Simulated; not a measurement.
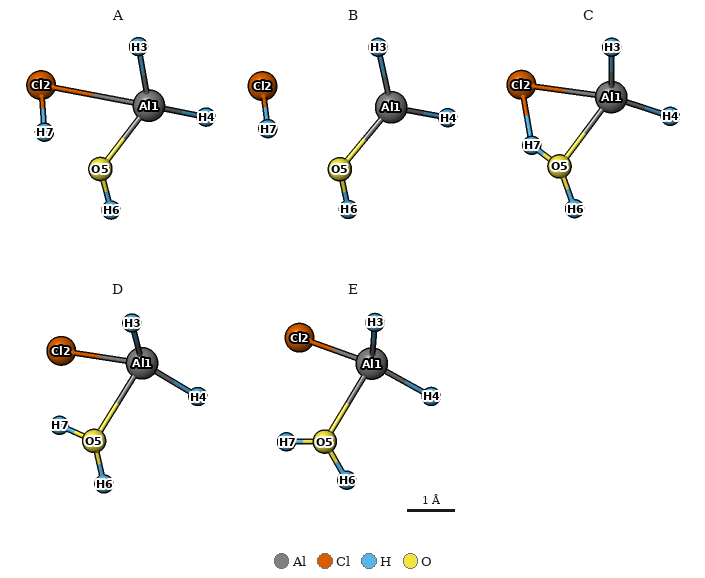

5 geometries from one relaxation of AlH$_{4}$OCl, in shuffled order. Style: ball-and-stick. Shown at a tilt.

The run was meant to prepare an end point of a later path (reaction) calculation, from a guessed geometry; whether the relaxed structure still is that end point isn't judged here.

Computed with RKS BLYP/def2-TZVP. Set-up: no spin polarisation; force threshold 0.03 eV/Å; at most 50 steps.

### Put them in the order of the run, from the start to the converged end.

B, A, C, D, E. They are steps 0, 9, 18, 20, 26, at +85.6 kJ/mol, +81.1 kJ/mol, +52.3 kJ/mol, +21.0 kJ/mol relative to the last. Over 23 accepted moves (26 points after the start) the energy falls by 85.6 kJ/mol. The largest force component goes from 0.72 to 0.024 eV/Å. The line search rejected the trial steps at points 2, 4, 12 of the run, counted from 0. The atom that moves furthest after the best rigid fit is H7 (1.11 Å). By element the largest moves are H 1.11 Å, Cl 0.94 Å, Al 0.72 Å, O 0.37 Å. Among the contacts that change: Cl2–H7 1.341 → 2.699 Å, Al1–Cl2 3.429 → 2.182 Å, O5–H7 2.206 → 0.981 Å, Al1–O5 1.763 → 2.047 Å. New bonds form, among them: Al1–Cl2 (3.43 → 2.18 Å), O5–H7 (2.21 → 0.98 Å). Bonds break, among them: Cl2–H7 (1.34 → 2.70 Å). Bond angles that change, for instance: H4–Al1–O5 119.0° → 98.3°, H3–Al1–O5 114.5° → 104.4°, Al1–O5–H6 119.2° → 113.9°. Cost: 23 s on 4 threads of AMD EPYC 7B13 (Zen 3) (shared host), peak memory 0.23 GiB.

Limits of the set-up: the start holds two separate molecules, 2.2 Å apart at their closest, whose relative position is a soft coordinate and is computed without a dispersion correction.
